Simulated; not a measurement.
# Transmission over the surface Brillouin zone: Σ5(210) grain boundary in fcc Cu with Re (substitutional)

Electrons pass Σ5(210) grain boundary in fcc Cu with Re (substitutional) along the stacking direction (PBE). Each point is one wave vector in the plane, which is kept on the way through; one spin is counted, at the Fermi level. The mesh has 20 × 20 points. Spin–orbit coupling is left out. The cell repeats in the plane, so there is one such atom to every 15 Å².

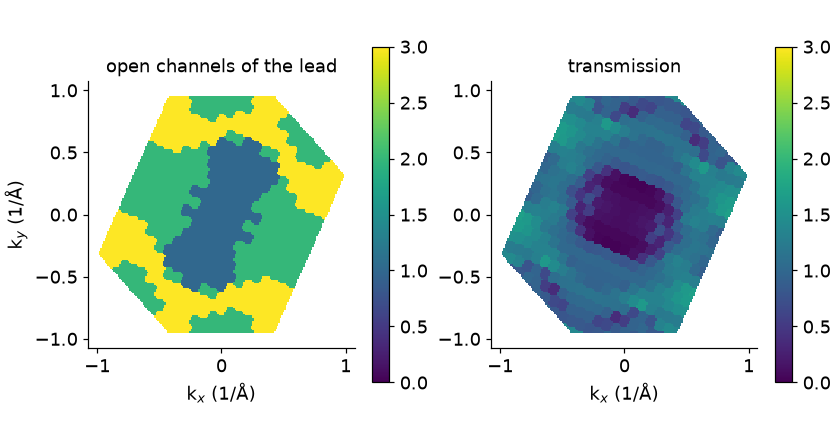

Averaged over the zone the lead offers 2.13 channels a cell and 0.94 passes, 44 %.

Unless a measurement is named, the values are calculated.

The run (SCF and transmission, PBE, Cu52Re, 53 atoms, k-mesh 8×8×1, cutoff 420 eV) took 39 min on 4 threads of Arm Neoverse V1, shared host.
